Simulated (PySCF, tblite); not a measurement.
# C₅H₇BO₂: geometry, infrared bands and NMR shifts

Wanted: the infrared bands and NMR shifts of C₅H₇BO₂ (`C/C=C/C#CB(O)O`), by calculation.

Programs: tblite 0.8.0 and PySCF 2.14.0, with density-fitted response routines of our own. Each step states its level of theory. These are calculated values for one molecule in the gas phase, unless marked as measured. Atoms are numbered from 0 throughout.

**1. The molecule as given**

15 atoms, charge 0, multiplicity 1; geometry from: force field or distance geometry start.

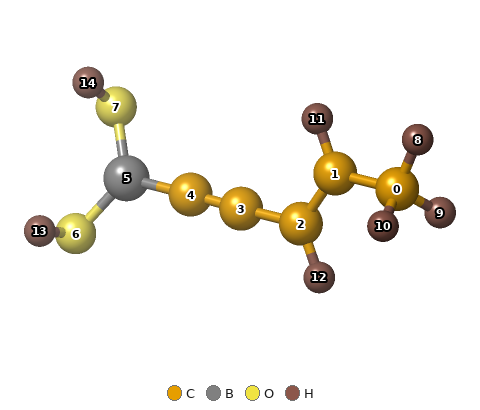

The starting geometry (carbon amber, boron grey, oxygen yellow, hydrogen brown), atoms numbered.

**2. Geometry optimisation with GFN2-xTB**

Job settings and geometry (Å):

```
{"job": {"kind": "relax", "xc": "GFN2-xTB", "basis": "xTB"}, "charge": 0, "multiplicity": 1}
C     -2.639500     2.057400     0.460800
C     -1.503300     1.119700     0.589100
C     -0.909300     0.577700    -0.472200
C      0.186600    -0.319900    -0.345100
C      1.113100    -1.090700    -0.212700
B      2.289600    -2.058800    -0.073500
O      3.212600    -2.265700    -1.191200
O      2.487300    -2.789600     1.180800
H     -2.979800     2.386100     1.468200
H     -3.498000     1.555700    -0.048400
H     -2.341200     2.950700    -0.124200
H     -1.144200     0.865200     1.594000
H     -1.277400     0.826000    -1.459800
H      3.932800    -1.598900    -1.056700
H      3.066400    -2.207000     1.726400
```

Command:

```
> OMP_NUM_THREADS=1 python probes_run.py task.json out
```

The driver reads the jobs from task.json and runs them one after another.

Standard output:

```text
step      E/eV     max force
  0    -641.79122    2.557
  1    -642.00845    1.599
  2    -642.05739    3.417
  3    -642.12231    1.040
  4    -642.14456    0.599
  5    -642.16109    0.303
  6    -642.18889    0.764
  7    -642.21081    0.641
  8    -642.26212    1.099
  9    -642.31536    1.341
 10    -642.40853    1.329
 11    -642.49405    0.932
 12    -642.52342    1.940
 13    -642.59058    1.387
 14    -642.66119    0.769
 15    -642.70404    0.638
 16    -642.76047    0.577
 17    -642.79471    0.598
 18    -642.86488    0.568
 19    -642.92981    0.626
 20    -642.97439    0.498
 21    -642.99534    0.635
 22    -642.98775    0.916
 23    -643.01823    0.275
 24    -643.02609    0.284
 25    -643.04087    0.186
 26    -643.04526    0.169
 27    -643.04949    0.159
 28    -643.05182    0.159
 29    -643.05600    0.146
 30    -643.05965    0.185
 31    -643.06274    0.165
 32    -643.06525    0.126
 33    -643.06826    0.143
 34    -643.07175    0.160
 35    -643.07483    0.145
 36    -643.07678    0.103
 37    -643.07805    0.091
 38    -643.07920    0.092
 39    -643.08023    0.091
 40    -643.08091    0.073
 41    -643.08139    0.055
 42    -643.08193    0.065
 43    -643.08259    0.059
 44    -643.08323    0.067
 45    -643.08378    0.067
 46    -643.08441    0.069
 47    -643.08534    0.083
 48    -643.08650    0.089
 49    -643.08745    0.071
 50    -643.08804    0.063
 51    -643.08860    0.067
 52    -643.08948    0.087
 53    -643.09078    0.113
 54    -643.09222    0.117
 55    -643.09325    0.080
 56    -643.09381    0.081
 57    -643.09438    0.074
 58    -643.09520    0.084
 59    -643.09651    0.090
 60    -643.09734    0.094
 61    -643.09828    0.081
 62    -643.09923    0.089
 63    -643.10023    0.102
 64    -643.10091    0.069
 65    -643.10127    0.033
 66    -643.10149    0.039
 67    -643.10164    0.030
 68    -643.10174    0.024
 69    -643.10180    0.017
 70    -643.10184    0.014
 71    -643.10187    0.017
 72    -643.10191    0.016
 73    -643.10196    0.017
 74    -643.10203    0.018
 75    -643.10212    0.019
 76    -643.10219    0.021
 77    -643.10225    0.023
 78    -643.10234    0.026
 79    -643.10251    0.035
 80    -643.10281    0.044
 81    -643.10323    0.052
 82    -643.10371    0.065
 83    -643.10427    0.067
 84    -643.10509    0.086
 85    -643.10675    0.121
 86    -643.10890    0.182
 87    -643.09934    0.522
 88    -643.11191    0.276
 89    -643.11572    0.106
 90    -643.11788    0.127
 91    -643.12016    0.244
 92    -643.12382    0.145
 93    -643.12766    0.117
 94    -643.13032    0.138
 95    -643.13349    0.133
 96    -643.13471    0.139
 97    -643.13588    0.092
 98    -643.13708    0.069
 99    -643.13820    0.053
100    -643.13938    0.075
101    -643.14078    0.094
102    -643.14225    0.084
103    -643.14339    0.096
104    -643.14425    0.075
105    -643.14520    0.081
106    -643.14610    0.068
107    -643.14683    0.070
108    -643.14733    0.111
109    -643.14784    0.093
110    -643.14844    0.081
111    -643.14897    0.048
112    -643.14919    0.033
113    -643.14931    0.025
114    -643.14939    0.018
115    -643.14945    0.012
116    -643.14947    0.011
117    -643.14951    0.014
118    -643.14955    0.015
119    -643.14959    0.019
120    -643.14964    0.023
121    -643.14971    0.021
122    -643.14980    0.016
123    -643.14986    0.013
124    -643.14989    0.013
125    -643.14991    0.014
126    -643.14994    0.014
127    -643.14997    0.014
128    -643.15002    0.015
129    -643.15006    0.015
130    -643.15009    0.014
131    -643.15012    0.014
132    -643.15016    0.016
133    -643.15024    0.027
134    -643.15038    0.039
135    -643.15057    0.040
136    -643.15076    0.027
137    -643.15091    0.019
138    -643.15100    0.018
139    -643.15104    0.015
140    -643.15106    0.008
```

The steps of the relaxation: (not every step is listed)

```csv
step,energy from step 0 (eV),largest force (eV/Å)
0,0.0000,2.5575
1,-0.2172,1.5991
2,-0.2662,3.4170
3,-0.3311,1.0402
4,-0.3533,0.5986
5,-0.3699,0.3033
6,-0.3977,0.7642
7,-0.4196,0.6410
8,-0.4709,1.0987
20,-1.1832,0.4983
32,-1.2740,0.1257
44,-1.2920,0.0670
56,-1.3026,0.0813
68,-1.3105,0.0244
80,-1.3116,0.0437
92,-1.3326,0.1452
104,-1.3530,0.0750
116,-1.3582,0.0112
128,-1.3588,0.0149
135,-1.3594,0.0400
136,-1.3595,0.0267
137,-1.3597,0.0192
138,-1.3598,0.0185
139,-1.3598,0.0154
140,-1.3598,0.0075
```

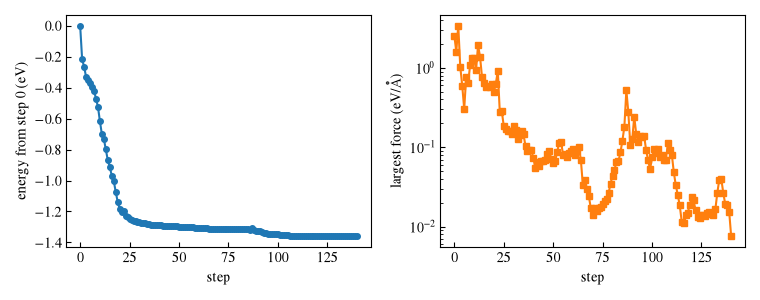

Energy and force, step by step.

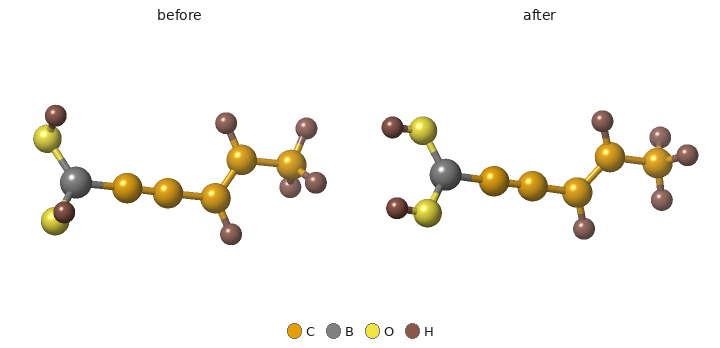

Before and after, at one scale.

Distances of close pairs at the start and the end, largest changes first:

```csv
bond,before (Å),after (Å),change (Å)
B5–O7,1.465,1.359,-0.106
B5–O6,1.464,1.359,-0.105
O6–H13,0.991,0.957,-0.033
C0–H9,1.117,1.088,-0.030
O7–H14,0.986,0.957,-0.029
C0–H8,1.113,1.090,-0.023
C0–H10,1.109,1.091,-0.018
C1–H11,1.097,1.082,-0.015
```

The final coordinates are the input of the step that follows.

**3. Vibrational analysis with GFN2-xTB**

Job settings and geometry (Å):

```
{"job": {"kind": "ir", "xc": "GFN2-xTB", "basis": "xTB"}, "charge": 0, "multiplicity": 1}
C     -2.748822     2.105150     0.417760
C     -1.516357     1.281502     0.555775
C     -1.039297     0.480420    -0.396095
C      0.133114    -0.284693    -0.248429
C      1.138821    -0.947023    -0.135436
B      2.406894    -1.779713     0.014354
O      3.175511    -1.979470    -1.088584
O      2.701993    -2.278094     1.243908
H     -3.463928     1.845663     1.198947
H     -3.216091     1.955419    -0.552786
H     -2.509961     3.162910     0.533553
H     -0.990551     1.361688     1.498189
H     -1.545694     0.387117    -1.349896
H      3.968789    -2.502733    -0.972530
H      3.501167    -2.800153     1.316910
```

Standard output:

```text
mode    cm-1     km/mol
  1      12.6      0.64
  2      63.7      5.18
  3      83.2      7.28
  4     150.5      1.81
  5     159.1      1.03
  6     191.9      8.20
  7     309.9      6.08
  8     376.8      4.81
  9     407.9      3.52
 10     446.7      1.44
 11     493.6     26.97
 12     510.1      0.02
 13     537.0     23.17
 14     586.0    377.26
 15     689.6     11.82
 16     735.6      0.23
 17     918.6    268.98
 18     934.5    120.97
 19     960.2     16.17
 20     982.0     22.94
 21    1028.6      0.73
 22    1094.1     18.98
 23    1127.9      0.11
 24    1226.4    510.25
 25    1244.1     43.56
 26    1278.6      5.69
 27    1317.8    351.32
 28    1401.4      4.95
 29    1473.5      4.73
 30    1482.9      9.03
 31    1681.4     23.94
 32    2298.8    141.32
 33    2989.8     27.80
 34    3006.6     37.55
 35    3030.9     20.84
 36    3037.6     21.86
 37    3067.5     66.01
 38    3613.0      2.15
 39    3615.8      3.77
```

The strongest bands and the atoms that carry them (share of the mass-weighted mode):

```csv
cm⁻¹,km/mol,atoms
586,377.3,"B5 35 %, H13 21 %, H14 21 %, O6 11 %"
919,269.0,"H14 46 %, H13 44 %"
934,121.0,"O6 19 %, O7 19 %, H13 11 %"
1226,510.2,"B5 70 %, O6 14 %, O7 13 %"
1244,43.6,"H12 35 %, H11 21 %, C2 10 %"
1318,351.3,"B5 48 %, C3 10 %"
2299,141.3,"C3 52 %, C4 47 %"
3068,66.0,H11 86 %
```

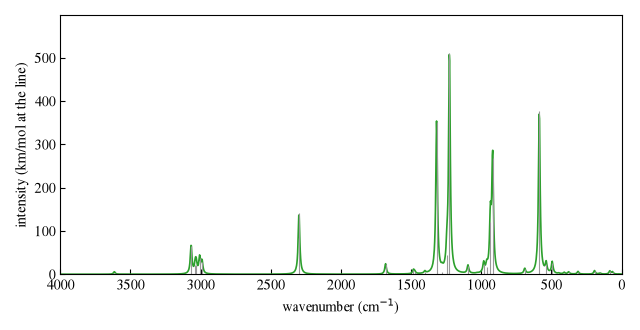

The infrared spectrum from these modes, unscaled. Lines are broadened to a width of 14 cm⁻¹ (Lorentzian).

**4. NMR shieldings: PBE0/pcSseg-1**

The job, as its differences from that of step 3:

```diff
@@ -1,2 +1,2 @@
-{"job": {"kind": "ir", "xc": "GFN2-xTB", "basis": "xTB"}, "charge": 0, "multiplicity": 1}
+{"job": {"kind": "nmr", "xc": "PBE0", "basis": "pcSseg-1"}, "charge": 0, "multiplicity": 1}
 C     -2.748822     2.105150     0.417760
```

Method: GIAO PBE0/pcSseg-1 NMR shielding, non-relativistic, gas phase.

Standard output:

```text
coarse grid: 13032 points
cycle   1  E = -369.3896006956  dE =  1.194e+00  |g| = 9.027e-01  |ddm| = 3.836e+00
cycle   2  E = -369.2828140722  dE =  1.068e-01  |g| = 1.195e+00  |ddm| = 1.437e+00
cycle   3  E = -369.5393137354  dE = -2.565e-01  |g| = 1.641e-01  |ddm| = 8.524e-01
cycle   4  E = -369.5446508927  dE = -5.337e-03  |g| = 8.525e-02  |ddm| = 1.871e-01
cycle   5  E = -369.5463595889  dE = -1.709e-03  |g| = 2.084e-02  |ddm| = 6.639e-02
cycle   6  E = -369.5464627983  dE = -1.032e-04  |g| = 2.908e-03  |ddm| = 2.013e-02
cycle   7  E = -369.5464643087  dE = -1.510e-06  |g| = 1.322e-03  |ddm| = 2.961e-03
final grid: 127272 points
cycle   8  E = -369.6131312051  dE = -3.754e-05  |g| = 8.521e-03  |ddm| = 5.909e-02
cycle   9  E = -369.6131198025  dE =  1.140e-05  |g| = 1.123e-02  |ddm| = 1.663e-02
cycle  10  E = -369.6131471116  dE = -2.731e-05  |g| = 1.660e-03  |ddm| = 8.984e-03
cycle  11  E = -369.6131478059  dE = -6.943e-07  |g| = 4.406e-04  |ddm| = 1.624e-03
cycle  12  E = -369.6131478414  dE = -3.552e-08  |g| = 2.038e-04  |ddm| = 4.142e-04
cycle  13  E = -369.6131478505  dE = -9.116e-09  |g| = 7.722e-05  |ddm| = 2.012e-04
cycle  14  E = -369.6131478519  dE = -1.395e-09  |g| = 1.281e-05  |ddm| = 6.440e-05
cycle  15  E = -369.6131478520  dE = -3.467e-11  |g| = 3.292e-06  |ddm| = 1.336e-05
converged SCF energy = -369.6131478520

GIAO shielding tensors (ppm)
atom      isotropic    diamagn.    paramagn.     s11        s22        s33       span
  0 C      163.796     247.271     -83.475    149.029    157.460    184.900     35.871
  1 C       32.933     257.865    -224.932    -92.570     34.415    156.955    249.526
  2 C       69.484     264.783    -195.299    -32.801     92.961    148.293    181.094
  3 C       82.233     258.762    -176.529    -17.851     -7.151    271.701    289.552
  4 C       89.963     261.471    -171.508     16.818     31.547    221.525    204.707
  5 B       81.699     195.919    -114.220     67.501     81.578     96.019     28.518
  6 O      211.744     383.618    -171.875    120.287    255.361    259.583    139.296
  7 O      211.422     384.990    -173.567    120.194    254.707    259.366    139.172
  8 H       29.683      26.962       2.721     25.958     27.500     35.590      9.633
  9 H       29.853      28.546       1.307     26.366     29.312     33.881      7.514
 10 H       29.687      27.089       2.597     25.974     27.476     35.610      9.635
 11 H       25.066      34.549      -9.483     22.292     23.698     29.209      6.918
 12 H       25.932      32.865      -6.933     23.182     25.492     29.122      5.939
 13 H       28.421      28.845      -0.424     23.022     24.046     38.195     15.173
 14 H       28.412      29.244      -0.832     23.011     24.041     38.184     15.173
```

Wall time 24 s (1 thread of Arm Neoverse V1, shared host); peak memory 0.75 GiB.

The references, computed at this level on geometries of the same kind, shield at (ppm): ¹H TMS 31.72, ¹³C TMS 186.9, ¹⁷O H2O 336.1, ¹¹B BF3·OEt2 100.1. Their shielding less the atom's gives the shift. The references are single molecules in the gas phase, so shifts against H2O, NH3, PH3, H3PO4 or CFCl3 are not on the usual liquid scales and can be off by tens of ppm. Atoms listed in one row are averaged.

```csv
atoms,environment,σ (ppm),δ (ppm),δ scaled to CDCl3
C1,alkene CH,32.9,154.0,148.4
C2,alkene CH,69.5,117.4,112.7
C3,alkyne carbon,82.2,104.7,100.3
C4,alkyne carbon,90.0,97.0,92.7
C0,allylic methyl carbon,163.8,23.1,20.7
H11,hydrogen on an alkene CH,25.07,6.65,6.38
H12,hydrogen on an alkene CH,25.93,5.79,5.56
"H13, H14",hydrogen on an oxygen bonded to B,28.42,3.30,–
"H8, H9, H10",hydrogen on an allylic methyl carbon,29.74,1.98,1.97
B5,"boron bonded to C, 2 O",81.7,18.4,–
"O6, O7","oxygen bonded to B, H",211.6,124.5,–
```

The scaled column applies a straight-line fit of computed shieldings to shifts measured in CDCl3 (root-mean-square error 0.16 ppm for H, 1.9 ppm for C).

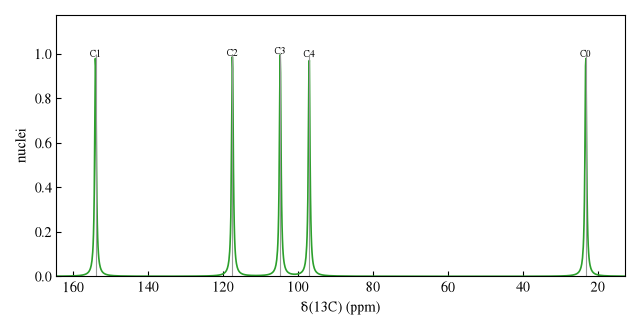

¹³C lines at the computed shifts, without couplings. Lines are broadened to a width of 0.52 ppm (Lorentzian).

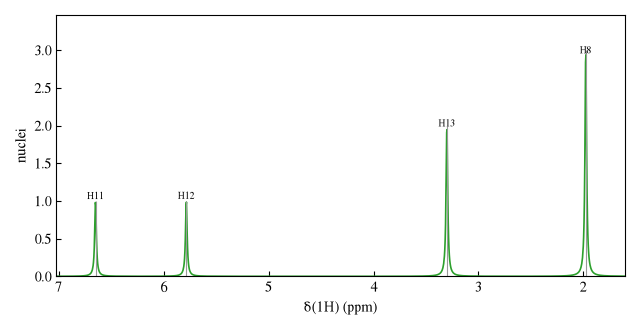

¹H lines at the computed shifts, without couplings. Lines are broadened to a width of 0.02 ppm (Lorentzian).

The run also stored atomic charges by several schemes (e):

```csv
atoms,Mulliken,IAO,Hirshfeld,ESP fit
C0,-0.22,-0.42,-0.11,-0.42
C1,-0.19,-0.10,-0.01,0.07
C2,-0.26,-0.18,-0.05,-0.29
C3,0.05,0.00,-0.03,0.03
C4,-0.14,-0.19,-0.14,-0.31
B5,0.47,0.48,0.24,0.72
"O6, O7",-0.40,-0.54,-0.26,-0.68
```

ESP fit charges:

C0 -0.42; C1 0.07; C2 -0.29; C3 0.03; C4 -0.31; B5 0.72; O6 -0.68; O7 -0.69; H8 0.14; H9 0.12; H10 0.14; H11 0.12; H12 0.21; H13 0.42; H14 0.42

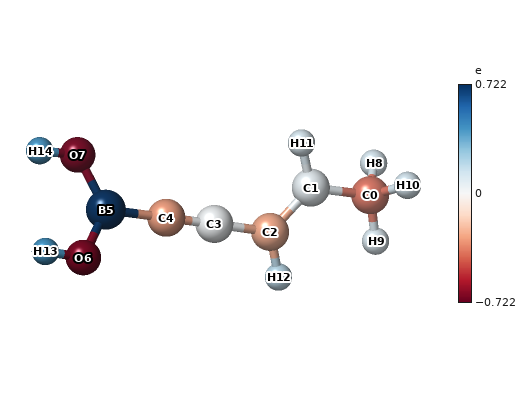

ESP fit charges, as colours on the atoms.

Mayer bond orders: C0–C1 1.07, C1–C2 1.81, C2–C3 1.22, C3–C4 2.41, C4–B5 0.96, B5–O6 1.26, B5–O7 1.26.

**5. Results**

| quantity | value |
| --- | --- |
| strongest single infrared mode (GFN2-xTB) | 1226 cm⁻¹, 510 km/mol |
| zero-point energy (GFN2-xTB) | 69.4 kcal/mol |
| ¹³C shifts against TMS (PBE0/pcSseg-1) | 154.0, 117.4, 104.7, 97.0, 23.1 ppm |
| ¹H shifts against TMS (PBE0/pcSseg-1, means over atoms taken as alike) | 6.65, 5.79, 3.30, 1.98 ppm |
| ¹¹B shifts against BF3·OEt2 (PBE0/pcSseg-1) | 18.4 ppm |
| ¹⁷O shifts against H2O (PBE0/pcSseg-1, means over atoms taken as alike) | 124.5 ppm |

In words: Relaxing lowered the energy by 1.360 eV in 140 steps; the close pair that moved most is B5–O7, from 1.465 to 1.359 Å. No mode is imaginary among the 39: a minimum at this level. The strongest single mode, at 1226 cm⁻¹, moves mainly B5. GFN2-xTB is a fitted tight-binding method: band positions and strengths are rough. Its intensities can rank the bands wrongly. At PBE0/pcSseg-1: The largest span, 290 ppm, is at C3, where the paramagnetic term is -177 ppm.
